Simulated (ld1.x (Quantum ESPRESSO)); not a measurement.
Input of ld1.x (Quantum ESPRESSO) 7.5:

```
 &input
   title='F', zed=9., rel=1, dft='PBE', iswitch=3,
   config='[He] 2s2 2p5',
   nld=2, rlderiv=1.90, eminld=-4.0, emaxld=5.0, deld=0.02
 /
 &inputp
   pseudotype=2, tm=.true., lloc=0,
   nlcc=.false.,
   file_pseudopw='F.UPF', file_wfcaegen='ae.wfc', file_wfcncgen='nc.wfc', file_beta='beta', file_chi='chi'
 /
2
2P  2  1   5.00   0.00  1.74  1.74  0.0
2S  1  0   2.00   0.00  0.62  0.62  0.0
 &test
   configts(1)='2s2 2p5'
 /
```

Launched with:
```bash
ld1.x < F.in > F.out
```

Functional and relativity: PBE, scalar-relativistic.

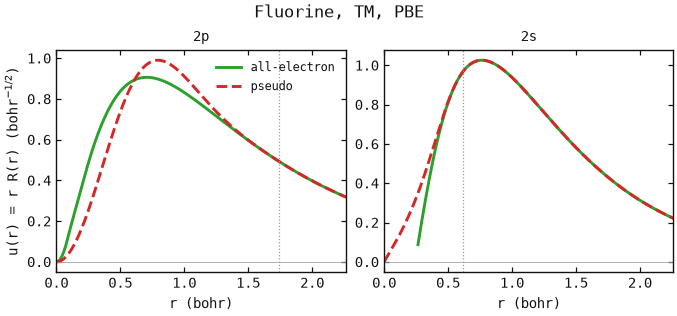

All-electron valence functions (solid) with their pseudo partners (dashed). Dotted lines mark the matching radii. The all-electron curves start outside the innermost oscillations, which aren't drawn.

Pseudo-waves: 2p has no node; 2s has no node.

- Cutoffs needed: 140 Ry and 260 Ry (the cutoffs, on a coarse ladder, from which the occupation-weighted sum of valence levels, in a spherical-Bessel basis at the reference potential, stays within 10 and 1 mRy of its value at 400 Ry)
- Ghost test: no ghost state below the valence levels in the p, s, d, f channels (spherical-Bessel basis up to 400 Ry, 20 bohr box)
- Largest excitation error: +5005 meV (all-electron minus pseudo) for 2s2 2p1, out of 7 test configurations

Timing: the calculation behind this took 2.1 s on one thread (processor not recorded).
